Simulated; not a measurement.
# Short-range order in amorphous 74TiO₂–26ZrO₂ (mol %)

Amorphous 74TiO₂–26ZrO₂ (mol %) at 3.85 g/cm³. 105 atoms were melted at 4000 K with the pair potential of Pedone and co-workers (2006) and cooled to 300 K at 50 K/ps. After that the atoms were relaxed with PBE in the fixed cell. g(r) compares the number of pairs at each distance with that of a uniform spread of atoms; distances are smeared by 0.09 Å.

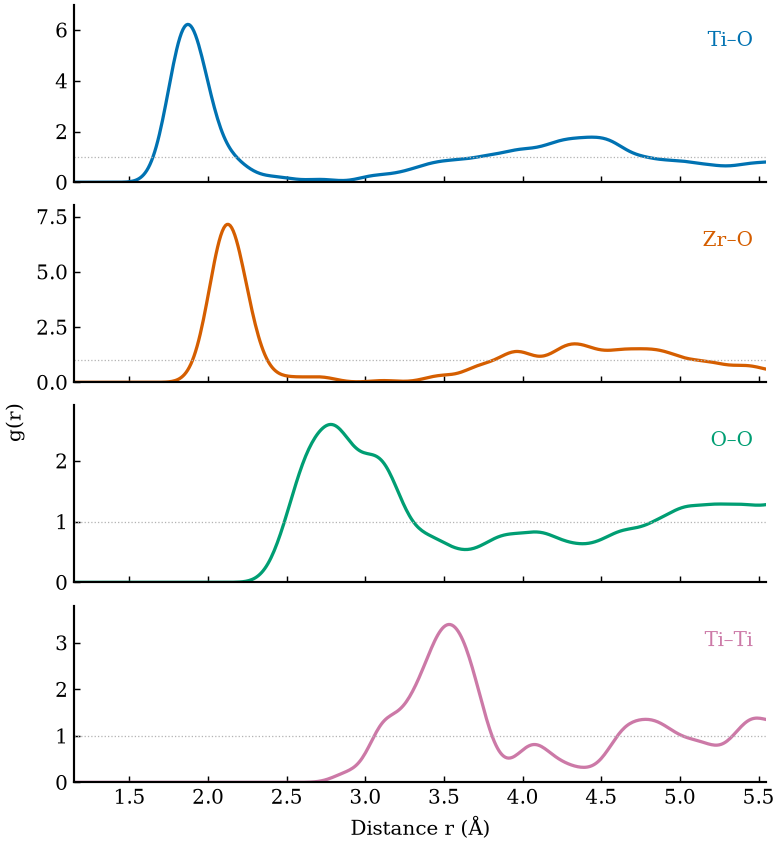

g(r) of Ti–O peaks at 1.9 Å. Counted to 2.6 Å, a Ti atom has 5.1 O neighbours on average, and 0.1 Å less makes that 5.0. The Zr–O bonds average 2.18 Å, with a spread of 0.15 Å. Any cutoff between 2.75 and 3.11 Å counts the same neighbours: 6.67 for each Zr atom on average. Beyond 5.6 Å, half the width of the box, the cell's own copies would show.

Values given without a source come from calculations.

Cost of the run (relaxation of atoms, PBE, Zr9Ti26O70, 105 atoms, k-mesh 1×1×1, cutoff 420 eV): 61 s of wall time on 4 threads of AMD EPYC 9R45 (Zen 5), shared host.
